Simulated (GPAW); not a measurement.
# Near-edge structure at the O K edge of Sr2MoO4 (I4/mmm)

What does one-electron theory with a core hole give for the O K edge of Sr2MoO4 (I4/mmm)?

Calculated with GPAW 26.7.0; X-ray absorption from dipole matrix elements to empty bands, plane-wave PAW LDA.

## 1. Starting point

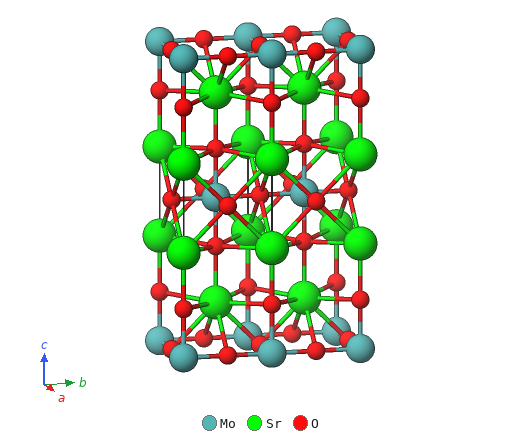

The starting structure, seen slightly off an axis (molybdenum teal, strontium green, oxygen red). 1×2×1 cells are drawn. This picture shows the conventional cell, with its axes. Some periodic images of atoms are drawn too.

As a file:

```cif
data_structure
_symmetry_space_group_name_H-M 'I4/mmm'
_symmetry_Int_Tables_number 139
_cell_length_a 3.8936
_cell_length_b 3.8936
_cell_length_c 12.9674
_cell_angle_alpha 90.000
_cell_angle_beta 90.000
_cell_angle_gamma 90.000
_cell_volume 196.58
loop_
_atom_site_label
_atom_site_type_symbol
_atom_site_symmetry_multiplicity
_atom_site_Wyckoff_symbol
_atom_site_fract_x
_atom_site_fract_y
_atom_site_fract_z
_atom_site_occupancy
Mo1 Mo 2 a 0.00000 0.00000 0.00000 1
Sr1 Sr 4 e 0.50000 0.50000 0.14894 1
O1 O 4 e 0.00000 0.00000 0.16318 1
O2 O 4 c 0.50000 0.00000 0.00000 1
```

## 2. Ground state of the crystal

A plain self-consistent run shows whether there is a gap, which decides the set-up of the core-hole run.

scf.py

```python
import numpy as np
from ase import Atoms
from ase.parallel import parprint, paropen
from gpaw import GPAW, PW, FermiDirac, Mixer, MixerDif, setup_paths
from gpaw.test import gen
setup_paths.insert(0, '.')
gen('O', name='nch1s', xcname='LDA', corehole=(1, 0, 0), write_xml=True)
from gpaw.mpi import world
world.barrier()

atoms = Atoms('MoSr2O4',
    cell=[[-1.94678074, 1.94678074, 6.48370306],
     [1.94678074, -1.94678074, 6.48370306],
     [1.94678074, 1.94678074, -6.48370306]],
    scaled_positions=[[0, 0, 0],
     [0.64894201, 0.64894201, 0],
     [0.35105799, 0.35105799, 0],
     [0.16317848, 0.16317848, 0],
     [0.83682152, 0.83682152, 0],
     [0, 0.5, 0.5],
     [0.5, 0, 0.5]],
    pbc=True)
atoms.calc = calc = GPAW(legacy_gpaw=True, mode=PW(500), xc='LDA', setups={3: 'nch1s'},
    kpts={'size': (9, 9, 9), 'gamma': True}, occupations=FermiDirac(0.05),
    charge=0, mixer=Mixer(0.1, 5, 50), maxiter=150,
    convergence={'density': 0.0001}, txt='scf.txt')
energy = atoms.get_potential_energy() + calc.get_reference_energy()
ef = calc.get_fermi_level()
out = dict(energy=energy, fermi=ef, forces=atoms.get_forces().tolist())
parprint(f'all-electron energy {energy:.4f} eV, Fermi level {ef:.4f} eV')
ev = np.array([[calc.get_eigenvalues(k, s) for k in range(len(calc.get_ibz_k_points()))] for s in range(calc.get_number_of_spins())])
out['homo'], out['lumo'], out['counts'] = ev[ev < ef].max(), ev[ev > ef].min(), sorted(set((ev < ef).sum((0, 2)).tolist()))
out['filled'] = (ev[:, 0] < ef).sum(1).tolist()
import json
with paropen('out.json', 'w') as f:
    json.dump(out, f)
```

On the command line:

```console
OMP_NUM_THREADS=1 mpirun -n 4 gpaw python scf.py
```

Numbers of over 12 decimals in the logs are rounded to 6 here.

The log of the run:

```text
Input parameters:
  convergence: {density: 0.0001}
  kpts: {gamma: True,
         size: (9, 9, 9)}
  maxiter: 150
  mixer: {backend: pulay,
          beta: 0.1,
          method: separate,
          nmaxold: 5,
          weight: 50}
  mode: {ecut: 500.0,
         name: pw}
  occupations: {fixmagmom: False,
                name: fermi-dirac,
                width: 0.05}
  setups: {3: nch1s}

Initialize ...

[... PAW data sets ...]

Reference energy: -290924.915438  # eV

Spin-paired calculation

[... convergence settings ...]
Symmetries present (total): 8
  [... symmetry matrices ...]

729 k-points: 9 x 9 x 9 Monkhorst-Pack grid
75 k-points in the irreducible part of the Brillouin zone
       k-points in crystal coordinates                weights
   0:     0.00000000    0.00000000    0.00000000          1/729
   1:     0.11111111   -0.11111111    0.00000000          4/729
   2:     0.11111111   -0.11111111    0.11111111          4/729
   3:     0.11111111    0.00000000    0.00000000          8/729
   4:     0.11111111    0.11111111   -0.11111111          2/729
   5:     0.22222222   -0.22222222    0.00000000          4/729
   6:     0.22222222   -0.22222222    0.11111111          8/729
   7:     0.22222222   -0.22222222    0.22222222          4/729
   8:     0.22222222   -0.11111111    0.00000000         16/729
   9:     0.22222222   -0.11111111    0.11111111          8/729
          ...
  74:     0.44444444    0.44444444    0.44444444          8/729

Wave functions: Plane wave expansion
  Cutoff energy: 500.000 eV
  Number of coefficients (min, max): 2464, 2508
  Pulay-stress correction: 0.000000 eV/Ang^3 (de/decut=0.000000)
  Using FFTW library
  Wavefunction extrapolation:
    Improved wavefunction reuse through dual PAW basis

Occupation numbers: Fermi-Dirac:
  width: 0.0500  # eV

Eigensolver
   Davidson(niter=2)

Densities:
  Coarse grid: 40*40*40 grid
  Fine grid: 80*80*80 grid
  Total Charge: 0.000000

Density mixing:
  Method: separate
  Backend: pulay
  Linear mixing parameter: 0.1
  old densities: 5
  Width of damping distribution: 1.1
  Damping of long wavelength oscillations: 50

[... Hamiltonian set-up ...]
Number of atoms: 7
Number of atomic orbitals: 39
Number of bands in calculation: 39
Number of valence electrons: 58
Bands to converge: occupied

... initialized

Initializing position-dependent things.

Density initialized from atomic densities
Creating initial wave functions:
  39 bands from LCAO basis set

       O

       Sr

       Sr

       O
         O
       Mo   O

Atomic positions and initial magnetic moments

Positions:
   0 Mo     0.000000    0.000000    0.000000    ( 0.0000,  0.0000,  0.0000)
   1 Sr    -0.000000    0.000000    8.415095    ( 0.0000,  0.0000,  0.0000)
   2 Sr    -0.000000    0.000000    4.552312    ( 0.0000,  0.0000,  0.0000)
   3 O     -0.000000    0.000000    2.116002    ( 0.0000,  0.0000,  0.0000)
   4 O      0.000000   -0.000000   10.851404    ( 0.0000,  0.0000,  0.0000)
   5 O      1.946781    0.000000    0.000000    ( 0.0000,  0.0000,  0.0000)
   6 O      0.000000    1.946781    0.000000    ( 0.0000,  0.0000,  0.0000)

Unit cell:
           periodic     x           y           z      points  spacing
  1. axis:    yes   -1.946781    1.946781    6.483703    40     0.0932
  2. axis:    yes    1.946781   -1.946781    6.483703    40     0.0932
  3. axis:    yes    1.946781    1.946781   -6.483703    40     0.0688

  Lengths:   7.044027   7.044027   7.044027
  Angles:  147.912263 147.912263  46.014901

Effective grid spacing dv^(1/3) = 0.1154

iter:   1   -64.324362
iter:   2   -60.357207   -0.59  -1.00
iter:   3   -57.267284   -0.59  -1.13
iter:   4   -57.254826   -1.73  -1.43
iter:   5   -57.164004   -2.06  -1.51
iter:   6   -57.201296   -1.80  -2.09
iter:   7   -57.116436   -2.45  -2.14
iter:   8   -57.118625   -3.54  -2.45
iter:   9   -57.116001c  -3.97  -2.66
iter:  10   -57.115144c  -3.93  -2.93
iter:  11   -57.115072c  -4.96  -3.32
iter:  12   -57.115059c  -5.64  -3.48
iter:  13   -57.115064c  -6.45  -3.76
iter:  14   -57.115059c  -6.61  -3.88
iter:  15   -57.115058c  -7.49c -4.09c

Converged after 15 iterations.

Dipole moment: (-0.000000, -0.000000, -0.000000) |e|*Ang

Energy contributions relative to reference atoms: (reference = -290924.915438)

Kinetic:        +12.923703
Potential:      -15.933185
External:        +0.000000
XC:             -53.109368
Entropy (-ST):   -0.015567
Local:           -0.988425
SIC:             +0.000000
--------------------------
Free energy:    -57.122842
Extrapolated:   -57.115058

Showing only first 2 kpts
 Kpt  Band  Eigenvalues  Occupancy
  0    27      5.42770    2.00000
  0    28      6.63242    2.00000
  0    29      7.74187    2.00000
  0    30      7.74187    2.00000

  1    27      5.37679    2.00000
  1    28      7.34751    2.00000
  1    29      7.84645    1.99999
  1    30      7.96418    1.99988

Fermi level: 8.45118

No gap
No difference between direct/indirect transitions

Forces in eV/Ang:
  0 Mo    0.00000    0.00000   -0.00000
  1 Sr    0.00000    0.00000   -0.01341
  2 Sr   -0.00000   -0.00000    0.01341
  3 O     0.00000    0.00000   -0.26065
  4 O     0.00000    0.00000    0.26065
  5 O     0.00000    0.00000    0.00000
  6 O     0.00000    0.00000    0.00000
Scalar-relativistic atomic LDA calculation for O (Oxygen, Z=8)
Core hole in 1s state (1s occupation: 2.0)
300 radial gridpoints.
|------------------------------------------------|
|------------------------------------------------|
[... the atom generator's iteration count ...]

Energy contributions:
-------------------------
Kinetic:      +74.266897
XC:            -7.772280
Potential:   -141.018865
-------------------------
Total:        -74.524248

state      eigenvalue         ekin         rmax
-----------------------------------------------
1s^2.0 :   -18.772897    28.821965        0.130
2s^2.0 :    -0.872866     3.204810        0.874
2p^4.0 :    -0.337925     2.553337        0.813
-----------------------------------------------
(units: Bohr and Hartree)

Generating PAW setup
Kinetic energy of the core from tauc = 57.689706
Cutoffs:
rc(s)=1.300
rc(p)=1.130
rc(d)=1.170
rc(vbar)=1.300
rc(comp)=1.260
rc(nct)=1.300

Kinetic energy of the core states: 57.643930
Charge: 0.0
Core electrons: 2.0
Valence electrons: 6.0
Pseudo-core charge: 0.000776
Shape function alpha=6.299
Pseudo-electron charge 5.666261
state    eigenvalue         norm
--------------------------------
2s(2) :    -0.872866     1.079797
*s    :     0.127134
2p(4) :    -0.337925     0.876472
*p    :     0.662075
*d    :     0.000000
--------------------------------

Diagonalizing with gridspacing h=0.050

state   all-electron     PAW
-------------------------------
2s:      -0.872866    -0.873954
2p:      -0.337925    -0.341740
*d:                    0.050276
*f:                    0.077289
-------------------------------
all-electron energy -290982.0305 eV, Fermi level 8.4512 eV
```

Wall time 83 s (4 MPI ranks of Arm Neoverse V2, shared host); peak memory 0.33 GiB; 5.6 min of CPU time.

The mesh shows no gap, so the system is treated as a metal and the core electron is put at the Fermi level (neutral cell).

## 3. Reference energy of the supercell

The photon energy needs a difference of total energies, so the cell and mesh of the coming hole run are first run without a hole.

scf.py

```python
import numpy as np
from ase import Atoms
from ase.parallel import parprint, paropen
from gpaw import GPAW, PW, FermiDirac, Mixer, MixerDif, setup_paths
from gpaw.test import gen
setup_paths.insert(0, '.')
gen('O', name='nch1s', xcname='LDA', corehole=(1, 0, 0), write_xml=True)
from gpaw.mpi import world
world.barrier()

atoms = Atoms('Mo4Sr8O16',
    cell=[[1.94678074, -1.94678074, -6.48370306],
     [0, -7.78712297, 0],
     [-7.78712297, 0, 0]],
    scaled_positions=[[0, 0, 0],
     [0, 0.5, 0],
     [0, 0, 0.5],
     [0, 0.5, 0.5],
     [0.70211598, 0.324471, 0.675529],
     [0.70211598, 0.82447101, 0.675529],
     [0.70211598, 0.324471, 0.17552899],
     [0.70211598, 0.82447101, 0.17552899],
     [0.29788402, 0.17552899, 0.82447101],
     [0.29788402, 0.67552899, 0.82447101],
     [0.29788402, 0.17552899, 0.324471],
     [0.29788402, 0.67552899, 0.324471],
     [0.67364304, 0.08158924, 0.91841076],
     [0.67364304, 0.58158924, 0.91841076],
     [0.67364304, 0.08158924, 0.41841076],
     [0.67364304, 0.58158924, 0.41841076],
     [0.32635696, 0.41841076, 0.58158924],
     [0.32635696, 0.91841076, 0.58158924],
     [0.32635696, 0.41841076, 0.08158924],
     [0.32635696, 0.91841076, 0.08158924],
     [0, 0, 0.75],
     [0, 0.5, 0.75],
     [0, 0, 0.25],
     [0, 0.5, 0.25],
     [0, 0.75, 0],
     [0, 0.25, 0],
     [0, 0.75, 0.5],
     [0, 0.25, 0.5]],
    pbc=True)
atoms.calc = calc = GPAW(legacy_gpaw=True, mode=PW(500), xc='LDA', setups={12: 'nch1s'},
    kpts={'size': (3, 2, 2), 'gamma': True}, occupations=FermiDirac(0.1),
    charge=0, mixer=Mixer(0.1, 5, 50), maxiter=150,
    convergence={'density': 0.0001}, txt='scf.txt')
energy = atoms.get_potential_energy() + calc.get_reference_energy()
ef = calc.get_fermi_level()
out = dict(energy=energy, fermi=ef, forces=atoms.get_forces().tolist())
parprint(f'all-electron energy {energy:.4f} eV, Fermi level {ef:.4f} eV')
ev = np.array([[calc.get_eigenvalues(k, s) for k in range(len(calc.get_ibz_k_points()))] for s in range(calc.get_number_of_spins())])
out['homo'], out['lumo'], out['counts'] = ev[ev < ef].max(), ev[ev > ef].min(), sorted(set((ev < ef).sum((0, 2)).tolist()))
out['filled'] = (ev[:, 0] < ef).sum(1).tolist()
import json
with paropen('out.json', 'w') as f:
    json.dump(out, f)
```

The log of the run:

```text
Input parameters:
  convergence: {density: 0.0001}
  kpts: {gamma: True,
         size: (3, 2, 2)}
  maxiter: 150
  mixer: {backend: pulay,
          beta: 0.1,
          method: separate,
          nmaxold: 5,
          weight: 50}
  mode: {ecut: 500.0,
         name: pw}
  occupations: {fixmagmom: False,
                name: fermi-dirac,
                width: 0.1}
  setups: {12: nch1s}

Initialize ...

[...]
2s(2) :    -0.872866     1.079797
*s    :     0.127134
2p(4) :    -0.337925     0.876472
*p    :     0.662075
*d    :     0.000000
--------------------------------

Diagonalizing with gridspacing h=0.050

state   all-electron     PAW
-------------------------------
2s:      -0.872866    -0.873954
2p:      -0.337925    -0.341740
*d:                    0.050276
*f:                    0.077289
-------------------------------
all-electron energy -1163927.6451 eV, Fermi level 8.5727 eV
[key lines of the parts left out:]
Converged after 20 iterations.
Dipole moment: (0.000001, 0.000001, -0.000000) |e|*Ang
Free energy:   -228.170654
Fermi level: 8.57270
```

Run time: 1.7 min. Hardware: 4 MPI ranks; peak memory 0.4 GiB; 6.8 min of CPU time.

Reference energy: -1163927.645 eV with the cores included.

(Part 1 of 3 ends here.)

[Banner, clock and machine lines of the logs are left out without a mark of their own.]

[Logs are printed without paths, hosts, clocks, repeated set-up lines and the standing remarks that a program may print on its own settings, such as how far it seeks lower states.]

[Hosts, paths, dates, database ids (printed as entryN), source tags and the programs' standing remarks are cut or masked in the printed files.]

[Lists of maxima count a maximum above −3 eV only where it reaches 4 % of the highest in the window and stands out from its surroundings by 2 % of it (1.5 % where it reaches 55 %); shoulders and weaker maxima are passed over, and of the rest the first, up to two pre-edge ones and the few strongest are named.]
